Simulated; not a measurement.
# Layer-resolved density of states of Se/Rh(100)

The density of states of Se/Rh(100), projected onto the atoms of each layer (PBE-D3(BJ), 6 × 6 k-points in the plane). Symbols along the top name the layers, the dashed line is the Fermi level. The brightest or darkest 1 % of values share one colour.

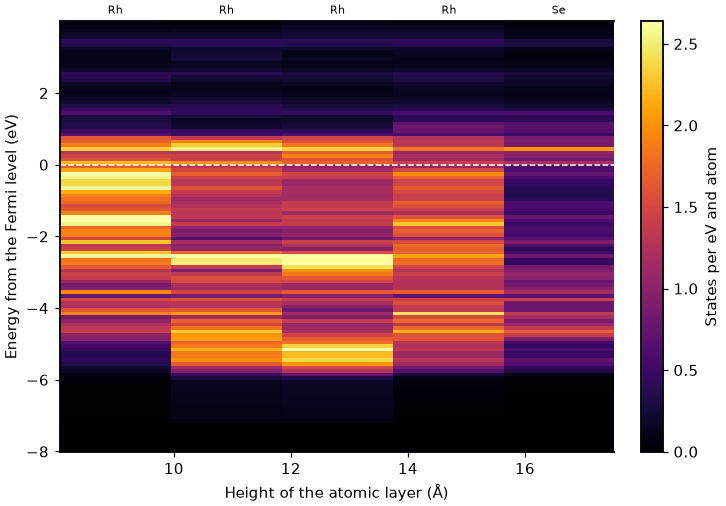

Within 1 eV of the Fermi level the Rh layer at 9.0 Å has the most states, 1.88 per eV and atom, and the Se layer at 16.6 Å the fewest, 0.74. There is one Se atom to 14.4 Å² of surface. Se sits on the upper face alone, at bridge sites; whether it would rather sit elsewhere isn't told here. The lower face is bare.

Values given without a source come from calculations.

The run (relaxation of atoms and DOS, PBE-D3(BJ), Rh8Se, 18 atoms, k-mesh 6×6×1, cutoff 420 eV) took 13 min on 4 threads of Arm Neoverse N1, shared host.
